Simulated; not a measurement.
# Single-point calculation, with input and output: Rb3Cl3 (charge −2)

Rb3Cl3, charge −2, set up with RKS PBE0/LANL2DZ.

The geometry comes from this level: PBE0-D4/def2-SVPD.

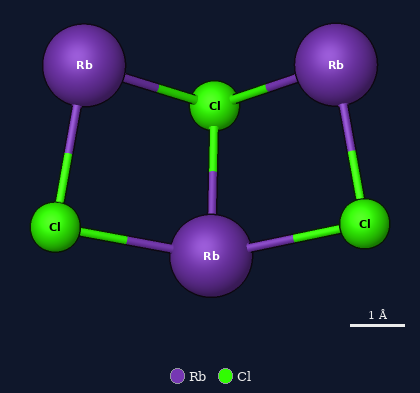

Fig. 1: The structure as given in the input (ball-and-stick view, seen at a tilt). Sticks mark near contacts.

### Input file
```yaml
crystal:
  periodic: [false, false, false]
  atoms:
    - {symbol: Rb, position_ang: [0.210861, -2.905204, 0.205173]}
    - {symbol: Rb, position_ang: [-1.389092, 1.062890, 0.664369]}
    - {symbol: Rb, position_ang: [2.277726, 0.944319, -1.584983]}
    - {symbol: Cl, position_ang: [0.851270, 3.155156, 0.117007]}
    - {symbol: Cl, position_ang: [-1.568572, -1.595581, 2.413394]}
    - {symbol: Cl, position_ang: [-0.411716, -0.658941, -1.817035]}
basis:
  gaussian: {orbitals: LANL2DZ}
total_charge: -2
hamiltonian: {xc: {name: PBE0}}
scf: {omitted_lower_state_checks: [starts]}
output: {forces: true}
```

Hardware: 4 threads of Arm Neoverse V1, 23 GiB of memory available, shared host.

Run as:
```bash
dft run in.yaml --threads 4 --pin off --events-out ev --progress --plain --max-ram 4787MiB
```

### What the program printed
```
Error: [file] can't be read: No such file or directory (os error 2)
```

### What the run reported

| quantity | value |
| --- | --- |
| outcome | refused by the program |

The input was spoiled on purpose: basis. The program refused the input: “[file] can't be read: No such file or directory (os error 2)”

The run behind this (6 atoms in its input) lasted 0.05 s of wall time on 4 threads of Arm Neoverse V1. The machine was shared with other jobs. The program was a development build.
